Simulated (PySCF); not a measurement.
**RuBr₂⁺: relaxation and vibrations of the doublet**

Aim: relax RuBr₂⁺ as a doublet from a linear start, check by its vibrations whether the end is a minimum, and collect its spectrum and constants.

Program: PySCF 2.14.0. Level of theory: PBE0, basis Ru def2-SVP with ECP28, Br def2-SVP, scalar-relativistic core potentials, no spin–orbit coupling, density fitting. These are calculated values, not measurements.

**1. Where the work starts**

3 atoms, charge 1, spin multiplicity 2.

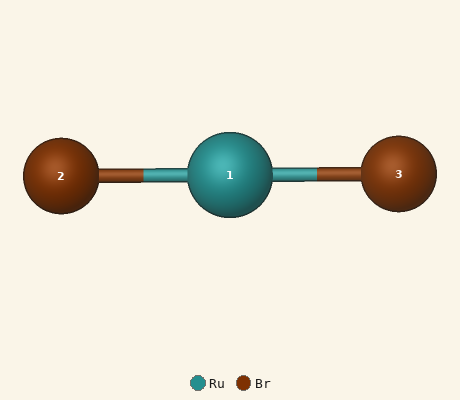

The starting geometry (ruthenium teal, bromine brown); atoms are numbered from 1 in the order of the file.

Coordinates in bohr (charge 1 multiplicity 2):
```
Ru    0.0000    0.0000    0.0000
Br    0.0000    0.0000    4.4261
Br    0.0000    0.0000   -4.4261
```

**2. Finding the electronic state**

The steps below are one call of a driver around PySCF. For each, scf.py gives the equivalent set-up of the SCF; relaxations use the driver's own optimiser. After this first run the driver tries any further starts and a stability analysis.

scf.py reads:

```python
from pyscf import gto, scf, dft
mol = gto.M(atom='''
Ru     0.000000     0.000000     0.000000
Br     0.000000     0.000000     2.342200
Br     0.000000     0.000000    -2.342200''',
    basis={'Ru': 'def2-SVP', 'Br': 'def2-SVP'},
    ecp={'Ru': 'def2-SVP'},
    charge=1, spin=1)
mf = dft.UKS(mol, xc='PBE0')
mf.grids.atom_grid = (50, 194)
aux = {'Ru': 'def2-universal-JKFIT', 'Br': 'def2-universal-JKFIT'}
mf = mf.density_fit(auxbasis=aux)
mf.conv_tol = 1e-08
mf.diis_space = 10
mf.max_cycle = 60
mf.init_guess = 'minao'
mf.verbose = 4
mf.kernel()
```

Run with:

```console
OMP_NUM_THREADS=2 python axn.py task.json out
```

The log of the run:

```text
init E= -5230.66010134513
[... the frontier-level lines of each cycle are left out ...]
cycle= 1 E= -5240.54430740186  delta_E= -9.88  |g|= 1.34  |ddm|= 2.39
cycle= 2 E= -5231.2410189137  delta_E=  9.3  |g|= 2.87  |ddm|= 7.02
cycle= 3 E= -5241.17953579859  delta_E= -9.94  |g|= 0.869  |ddm|= 6.89
cycle= 4 E= -5241.52021555411  delta_E= -0.341  |g|= 0.439  |ddm|= 0.597
cycle= 5 E= -5241.53695855267  delta_E= -0.0167  |g|= 0.352  |ddm|= 0.215
cycle= 6 E= -5241.59794001678  delta_E= -0.061  |g|= 0.11  |ddm|= 0.218
cycle= 7 E= -5241.60338323851  delta_E= -0.00544  |g|= 0.048  |ddm|= 0.0823
cycle= 8 E= -5241.60469239894  delta_E= -0.00131  |g|= 0.00402  |ddm|= 0.0513
cycle= 9 E= -5241.60470270595  delta_E= -1.03e-05  |g|= 0.001  |ddm|= 0.00422
cycle= 10 E= -5241.60470434887  delta_E= -1.64e-06  |g|= 0.000367  |ddm|= 0.00239
cycle= 11 E= -5241.60470565791  delta_E= -1.31e-06  |g|= 0.00026  |ddm|= 0.00312
cycle= 12 E= -5241.6047073132  delta_E= -1.66e-06  |g|= 0.000148  |ddm|= 0.00663
cycle= 13 E= -5241.60470764247  delta_E= -3.29e-07  |g|= 9.82e-05  |ddm|= 0.00365
cycle= 14 E= -5241.60470768773  delta_E= -4.53e-08  |g|= 6.5e-05  |ddm|= 0.000563
cycle= 15 E= -5241.60470772295  delta_E= -3.52e-08  |g|= 6.95e-05  |ddm|= 0.000487
cycle= 16 E= -5241.60470797309  delta_E= -2.5e-07  |g|= 6.06e-05  |ddm|= 0.00365
cycle= 17 E= -5241.60470833878  delta_E= -3.66e-07  |g|= 4.75e-05  |ddm|= 0.00658
cycle= 18 E= -5241.60470870477  delta_E= -3.66e-07  |g|= 2.81e-05  |ddm|= 0.0105
cycle= 19 E= -5241.60470879906  delta_E= -9.43e-08  |g|= 2.11e-05  |ddm|= 0.00822
cycle= 20 E= -5241.6047087996  delta_E= -5.38e-10  |g|= 3e-06  |ddm|= 0.000215
Extra cycle  E= -5241.60470879958  delta_E= 1.64e-11  |g|= 2.75e-06  |ddm|= 6.64e-06
converged SCF energy = -5241.60470879958  <S^2> = 0.79536132  2S+1 = 2.0448583
```

This step, with its further starts and checks, ran for 32 s (2 threads of Arm Neoverse V1, shared host).

Energies from each starting density:

```
                      start   energy (Eh)
    the minimal-basis guess  -5241.604709
a thermally smeared density  -5241.604709
      a smeared PBE density  -5241.630597
```

The first run landed in a state that is too high. Following the other starts and the instabilities gains 68.0 kJ/mol (-5241.63060 Eh), and the work goes on from there.

**3. Relaxation: linear start, doublet**

The program finds D∞h symmetry in the start, which this walk keeps. Threshold on the gradient: 0.0003 Eh/bohr, with a further test on the energy change.

scf.py, as its differences from that of step 2:

```diff
@@ -16 +15,0 @@
-mf.init_guess = 'minao'
```

Steps of the walk:

```
step   energy (Eh)  change (kJ/mol)  largest symmetric gradient (Eh/bohr)
   0  -5241.630597             0.00                               0.00117
   1  -5241.630603            -0.02                               0.00030
   2  -5241.630604            -0.02                               0.00000
```

The walk took 12 s.

Geometry (Å) and forces (eV/Å) at some steps:

```
step 0
Ru   0.000   0.000   0.000   0.000   0.000   0.000
Br   0.000   0.000   2.342   0.000   0.000   0.060
Br   0.000   0.000  -2.342   0.000   0.000  -0.060
step 1
Ru   0.000   0.000   0.000   0.000   0.000   0.002
Br   0.000   0.000   2.345   0.000   0.000   0.015
Br   0.000   0.000  -2.345   0.000   0.000  -0.017
step 2
Ru   0.000   0.000   0.000   0.000   0.000   0.000
Br   0.000   0.000   2.346   0.000   0.000   0.000
Br   0.000   0.000  -2.346   0.000   0.000   0.000
```

End point (D∞h, 2 steps, 0.0 kJ/mol gained): Ru–Br 2.346 Å (×2); Br–Ru–Br 180.0°.

**4. Frequencies**

The point is checked on the finer grid, and tightened if its gradient asks for it. The Hessian and the dipole derivatives come from central differences of analytic gradients, with steps of 0.02 bohr.

scf.py, as its differences from that of step 3:

```diff
@@ -4,2 +4,2 @@
-Br     0.000000     0.000000     2.342200
-Br     0.000000     0.000000    -2.342200''',
+Br     0.000000     0.000000     2.346004
+Br    -0.000000    -0.000000    -2.346004''',
@@ -10 +10 @@
-mf.grids.atom_grid = (50, 194)
+mf.grids.atom_grid = (75, 302)
@@ -13 +13 @@
-mf.conv_tol = 1e-08
+mf.conv_tol = 1e-10
```

The driver hands on the density of the step before, so the log starts near convergence.

Log of the central SCF (cycles and frontier levels):

```text
init E= -5241.63073601769
[... the frontier-level lines of each cycle are left out ...]
cycle= 1 E= -5241.63073601769  delta_E= 4.55e-12  |g|= 1.26e-06  |ddm|= 1.82e-06
Extra cycle  E= -5241.63073601767  delta_E= 2.46e-11  |g|= 3.68e-06  |ddm|= 5.29e-06
converged SCF energy = -5241.63073601767  <S^2> = 2.7684127  2S+1 = 3.4747159
```

The whole step took 35 s.

Geometry: D∞h; Ru–Br 2.346 Å (×2); Br–Ru–Br 180.0°.

Modes, for the most abundant isotopes:

| symmetry | ω (cm⁻¹) | IR (km/mol) | μ (u) | type |
| --- | --- | --- | --- | --- |
| πu | 50 | 5.5 | 91.45 | bend |
| σg+ | 232 | 0.0 | 78.92 | stretch |
| σu+ | 354 | 21.1 | 91.45 | stretch |

All wavenumbers are real: a minimum.

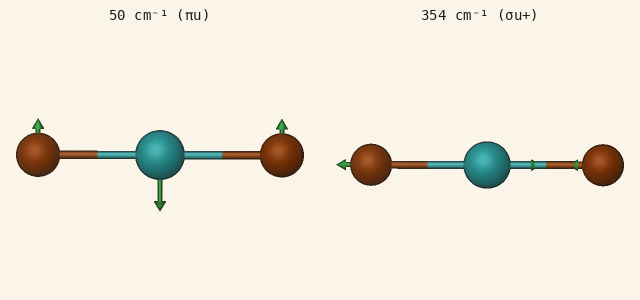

Displacements of 2 of the modes, as arrows (one member where a mode is degenerate).

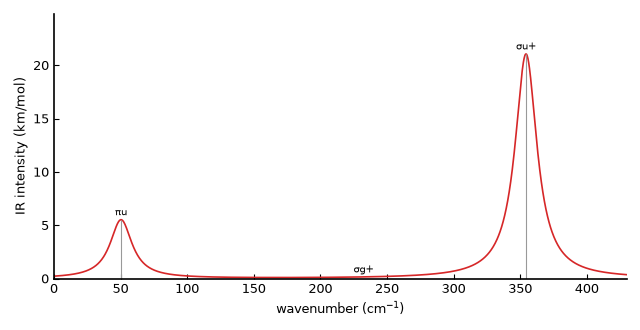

The harmonic infrared spectrum (widths in cm⁻¹). Lines are broadened to a width of 20 cm⁻¹ (Lorentzian).

Properties at this point:

| Item | Value |
| --- | --- |
| Dipole moment about the centre of mass | 0.00 D |
| Highest occupied level | -13.58 eV |
| Lowest empty level | -11.23 eV |
| Rotational constants | 0.01941 cm⁻¹ |
| Zero-point energy | 4.1 kJ/mol |
| Principal polarisabilities | 37.2, 37.2, 175.3 bohr³ |
| Principal traceless quadrupole moments about the centre of mass | -6.12, -6.12, 12.24 D Å |
| Entropy at 298.15 K and 1 bar (electronic part: spin only) | 316.4 J/(mol K) |
| Heat capacity Cp at 298.15 K | 59.7 J/(mol K) |
| Enthalpy at 298.15 K above 0 K | 15.34 kJ/mol |
| Rotational symmetry number | 2 |
| Spin squared ⟨S²⟩ | 2.768 |

Charges (e) and bond orders:

```
 atom  Mulliken  Löwdin  polar tensor  spin (Mulliken)  Mayer order to Ru1
  Ru1      0.55    0.06          1.06             2.30                   –
Br2,3      0.22    0.47         -0.03            -0.65                1.34
```

Outer orbital energies (eV). α occupied: -16.90, -16.90, -16.03, -16.03, -15.10, -14.43, -13.97, -13.97; empty: -11.23, -11.23, -5.74, -5.23. β occupied: -17.39, -16.66, -16.66, -15.27, -15.15, -15.15, -13.58, -13.58; empty: -10.80, -10.79, -9.98, -5.12.

Mulliken populations on Ru1 (outside its core potential): s 2.61, p 6.36, d 6.48, f 0.01.

**5. Real-space pictures of the lowest minimum**

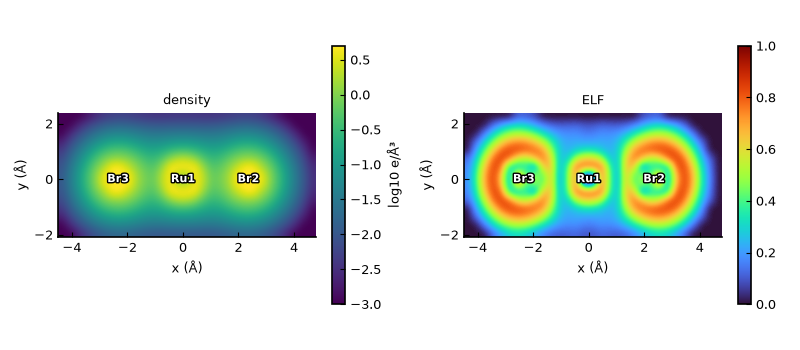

The plane holds Ru1 at (0.00, 0.00), Br2 at (2.35, 0.00), Br3 at (-2.35, 0.00) Å. ELF is set to 0 where the density is under 0.005 e/Å³; an orbital's overall sign is arbitrary. Electrons inside core potentials are absent.

The fields below are evaluated on a grid from the run's orbitals.

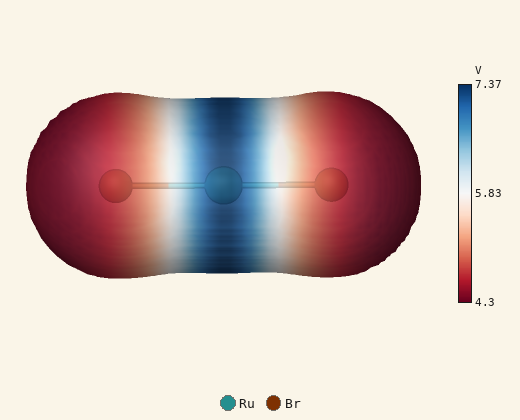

The potential that a unit positive charge feels on the 0.002 e/bohr³ surface, from 4.30 V near Br3 to 7.37 V near Ru1.

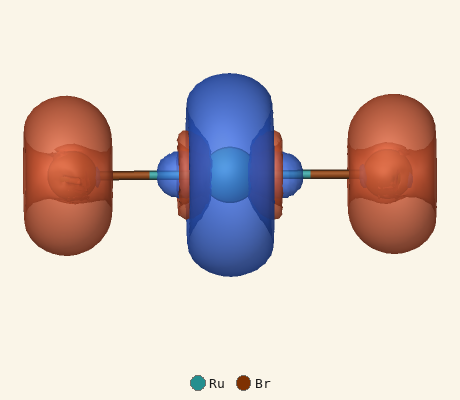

Spin density at ±0.05 e/Å³ (alpha excess blue, beta excess red).

Making the fields took 2.4 s.

**6. Summary of results**

```
                                          quantity                                value
                                           minimum      broken-symmetry (Ms = 1/2), D∞h
                                          geometry  Ru–Br 2.346 Å (×2); Br–Ru–Br 180.0°
                                wavenumbers (cm⁻¹)        50 (πu), 232 (σg+), 354 (σu+)
                    dipole moment (centre of mass)                               0.00 D
highest occupied, lowest empty level (either spin)                    -13.58, -11.23 eV
                        polar-tensor charge of Ru1                              +1.06 e
                                 zero-point energy                           4.1 kJ/mol
                               entropy at 298.15 K                      316.4 J/(mol K)
                                              ⟨S²⟩                                2.768
```

**Reading.** The linear start keeps its D∞h symmetry and ends in a minimum. The determinant is spin-contaminated (⟨S²⟩ = 2.77 against 0.75), so it is no pure spin state. In the infrared the band at 354 cm⁻¹ (σu+, stretch) leads. The first SCF alone would have been 68 kJ/mol too high. Other starts or spin states, not run here, may lie lower. The determinant is spin-contaminated (⟨S²⟩ = 2.77, pure value 0.75). One determinant may miss the lowest occupation of an open d or f shell.

The search up to here ran for 79 s (2 threads of Arm Neoverse V1, shared host).
